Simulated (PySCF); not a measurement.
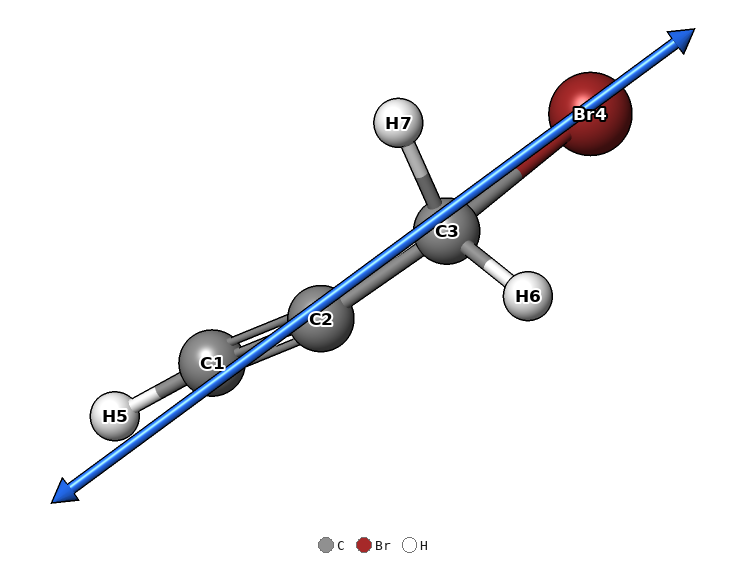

The double arrow shows the direction of the transition dipole to excited singlet state 4 (its length means nothing). Geometry: a frame of a GFN2-xTB molecular-dynamics simulation, not a minimum. Level of theory: TDDFT PBE0/def2-SVPD, vertical, gas phase, core orbitals frozen in the response (PySCF 2.14.0).

Question: How is the transition polarised?

Answer: Close to the long direction C1···Br4.

Question: Where does the transition lie, and how strong is it?

Answer: 5.93 eV (209 nm), oscillator strength 0.085, mainly HOMO−2 → LUMO (weight 0.55); transition dipole 1.94 D.

Run time: the TDDFT PBE0/def2-SVPD run behind this (7 atoms in its input) needed 5.6 s on one thread of Intel Xeon Platinum 8581C, with a peak memory of 0.54 GiB. The host was shared with other jobs, which can slow a run.
